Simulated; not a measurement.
# Band gap in an electric field: Ga₂S₂ bilayer, AB

Runs of a Ga₂S₂ bilayer, AB, by PBE; each point is a run of its own.

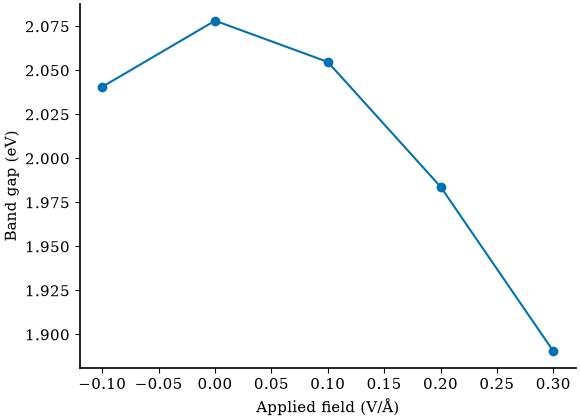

Without a field the gap is 2.08 eV; at 0.3 V/Å it is 1.89 eV.

```
Applied field (V/Å)  Band gap (eV)
               −0.1           2.04
                  0           2.08
                0.1           2.05
                0.2           1.98
                0.3           1.89
```

Unless a measurement is named, the values are calculated.

Measured cost of this study's runs, whether or not they are used above (PBE-D3(BJ), GaS, 8 atoms, k-mesh 18×18×1, cutoff 420 eV), all on 4 threads of Intel Xeon at 2.50GHz (Skylake/Cascade Lake), shared host:

| run | runs | wall time |
| --- | --- | --- |
| SCF, bands and DOS | 1 | 49 s |
| SCF and bands | 4 | 56 to 61 s each |
